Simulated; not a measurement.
# SiC: electron bands

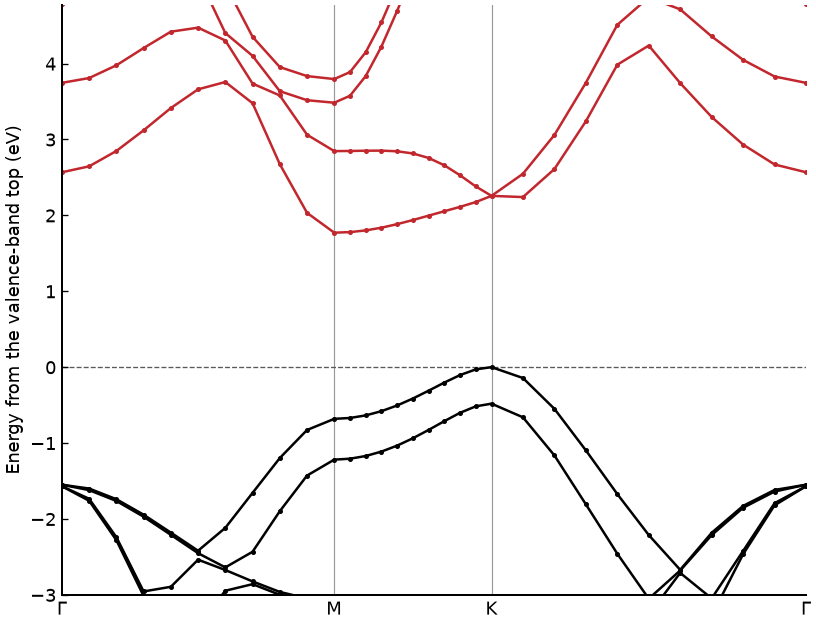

Two layers of SiC, with a = 3.089 Å in the plane. The plot shows bands taken from a PBE calculation by the program (a plane-wave cutoff of 420 eV and 9 × 9 × 1 k-points). Dots are the computed points. Zero is the top of the valence band.

On the lines shown, the highest filled state is at K, the lowest empty one at M. That makes an indirect gap of 1.77 eV. Vertical transitions start at 2.20 eV, between K and M (about 10 % of the way from K). PBE as a rule gives too small a gap, so the measured one is probably larger.

```
point  highest filled (eV)  lowest empty (eV)  difference (eV)
    Γ                −1.55               2.57             4.12
    M                −0.68               1.77             2.45
    K                 0.00               2.26             2.26
```

Measured cost: 2.3 s on 4 threads of Arm Neoverse V1, shared host (SCF and bands, PBE, SiC, 4 atoms, k-mesh 9×9×1, cutoff 420 eV).
